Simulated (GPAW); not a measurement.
# STM contrast on 1T-VSSe monolayer, part 2 of 2

Aim: Tersoff-Hamann images of 1T-VSSe monolayer at several biases.

GPAW 26.7.0; GPAW, PAW setups; layer in a repeated cell with vacuum, relaxation of atoms and in-plane cell (the session's first sound run).

So far. Step 2 (Relaxing the atoms): The relaxation lowered the energy of the cell by 0.273 eV (energies extrapolated to zero smearing; the optimiser's log prints free energies). The largest force left on a free atom is 0.0033 eV/Å.

### Step 3. The slab's potential (continued)

Level of this step: GPAW, PAW setups; slab in vacuum (GPAW).

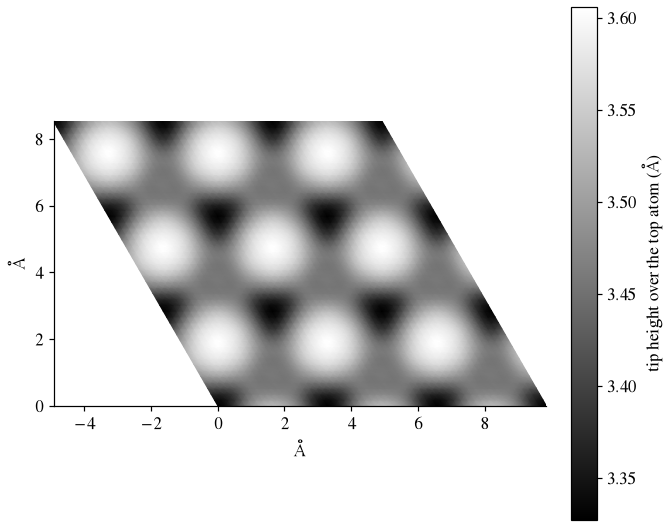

Tip height over the top atom over a1 and a2. Sample bias -1 V, constant current at the mean current 3.5 Å over the top atom. The cell is repeated, with its origin at the lower left corner.

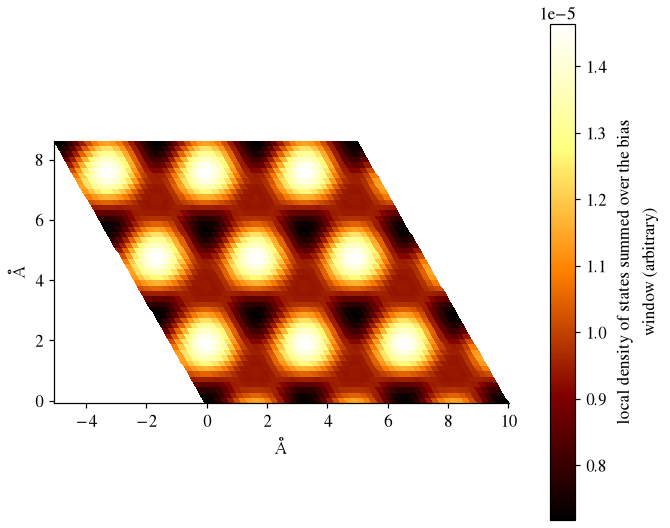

Local density of states summed over the bias window over a1 and a2. Sample bias -1 V, constant height 3.5 Å over the top atom. The cell is repeated, with its origin at the lower left corner.

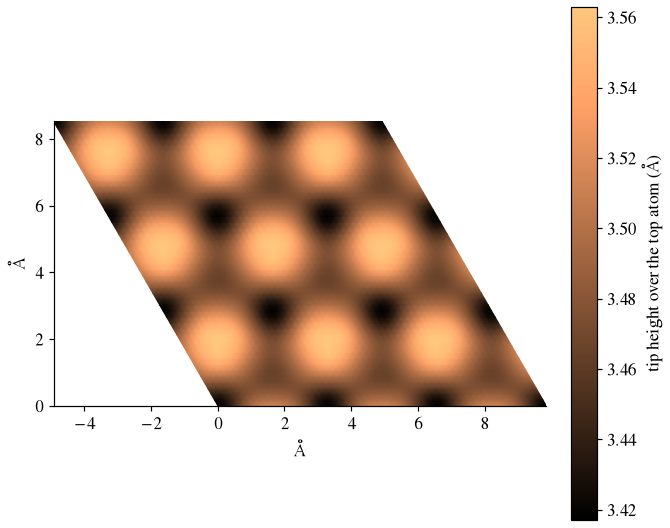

Tip height over the top atom over a1 and a2. Sample bias 1.5 V, constant current at the mean current 3.5 Å over the top atom. The cell is repeated, with its origin at the lower left corner.

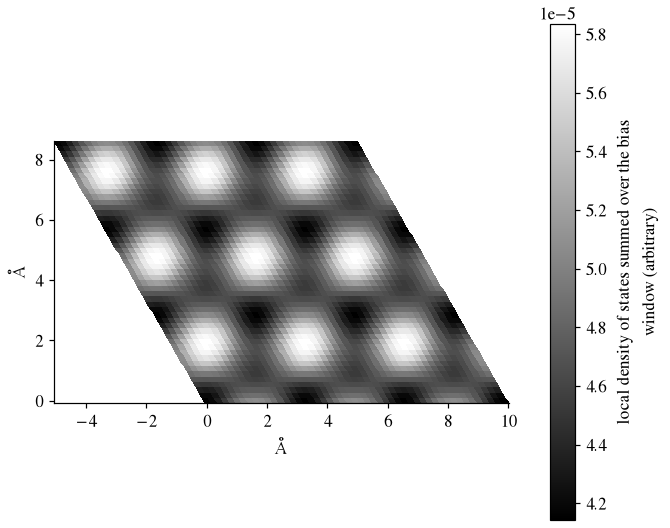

Local density of states summed over the bias window over a1 and a2. Sample bias 1.5 V, constant height 3.5 Å over the top atom. The cell is repeated, with its origin at the lower left corner.

The potential is flat to 1.1e-4 eV/Å where it is read, so the vacuum is wide enough.

### Step 4. A changed run

One more run, with changed settings.

Input file run.py:

```python
import json
import numpy as np
from ase import Atoms
from gpaw import GPAW, PW

slab = Atoms(
    ['Se', 'V', 'S'],
    positions=[
        [1.64212, 0.94807, 7.00000],
        [0.00000, 0.00000, 8.64217],
        [-0.00000, 1.89616, 10.03632]],
    cell=[[3.28424, -0.0, 0.0], [-1.64212, 2.84423, 0.0], [0.0, 0.0, 17.0363]],
    pbc=[True, True, True],
    magmoms=[0.0, 1.0, 0.0])

slab.calc = GPAW(mode=PW(400), xc='PBE', kpts={'size': (12, 12, 1), 'gamma': True},
                 occupations={'name': 'fermi-dirac', 'width': 0.05}, nbands='160%',
                 convergence={'density': 1e-05}, maxiter=75,
                 poissonsolver={'dipolelayer': 'xy'},
                 symmetry={'tolerance': 1e-3}, txt='slab.txt')
result = {}
energy = slab.get_potential_energy()
fermi = slab.calc.get_fermi_level()
v = slab.calc.get_electrostatic_potential().mean((0, 1)) - fermi
n = slab.calc.get_pseudo_density().mean((0, 1))
L = slab.cell[2, 2]
z = np.arange(len(v)) * L / len(v)
low, high = slab.positions[:, 2].min(), slab.positions[:, 2].max()
below, above = np.interp([low - 4.8, high + 4.8], z, v)
slopes = [np.interp(x, z, np.gradient(v, z)) for x in (low - 4.8, high + 4.8)]
eps = np.array([[slab.calc.get_eigenvalues(k, s) for k in range(len(slab.calc.get_ibz_k_points()))]
                for s in range(slab.calc.get_number_of_spins())]) - fermi
top, bottom = eps[eps < 0].max(), eps[eps > 0].min()
dipole = slab.get_dipole_moment()[2]
print(f'energy {energy:.4f} eV, Fermi level {fermi:.4f} eV, dipole {dipole:.5f} e A')
print(f'potential 4.8 A off the faces, from the Fermi level: lower {below:.4f} eV, upper {above:.4f} eV')
print(f'slope of the potential there: lower {slopes[0]:.5f}, upper {slopes[1]:.5f} eV/A')
print(f'nearest levels on the mesh: {top:.4f} and {bottom:.4f} eV')
print('magnetic moment', round(slab.get_magnetic_moment(), 3))
result.update(energy=energy, fermi=fermi, dipole=dipole, below=below, above=above, slopes=slopes, edges=[top, bottom],
              z=z.tolist(), v=v.tolist(), n=n.tolist(), positions=slab.positions.tolist(),
              forces=slab.get_forces(apply_constraint=False).tolist(), moments=slab.get_magnetic_moments().tolist())
json.dump(result, open('result.json', 'w'))
```

On the command line:

```bash
$ OMP_NUM_THREADS=1 OPENBLAS_NUM_THREADS=1 python run.py
```

The log of the run:

```text
AssertionError
```

The job ended after 1.1 s (1 thread of Arm Neoverse V1, shared host; peak memory 0.13 GiB).

The input was rejected at the start.

The fault put into the input: a dipole layer in a cell that repeats along the normal (pbc_z = true).

### Step 5. Outcome

```json
{
  "work function, upper and lower face": "5.464 and 4.974 eV",
  "dipole along the normal": "-0.0252 e Å",
  "corrugation at -2 V": "0.240 Å",
  "corrugation at -1 V": "0.279 Å",
  "corrugation at 1.5 V": "0.145 Å"
}
```

The corrugation at constant current is largest at -1 V, where the tip height varies by 0.28 Å over the cell. Negative sample bias images filled states, positive bias empty ones. The two faces differ by 0.49 eV, the step that the slab's dipole makes (e p/(ε0 A) gives 0.49 eV), so the dipole layer is needed. The images are of Tersoff-Hamann type: an s-wave tip, no tip-sample forces, heights closer than in a microscope. The relaxation of atoms and cell ran in a fully periodic cell without the dipole layer, so the atoms of this polar layer felt a small spurious field. One magnetic start was tried; another order may lie lower. The layer's cell and atoms come from the relaxation; spin-orbit coupling and temperature are left out.

[Logs are printed without paths, hosts, clocks, repeated set-up lines and the standing remarks that a program may print on its own settings, such as how far it seeks lower states.]

[Hosts, paths, dates, database ids (printed as entryN), source tags and the programs' standing remarks are cut or masked in the printed files.]
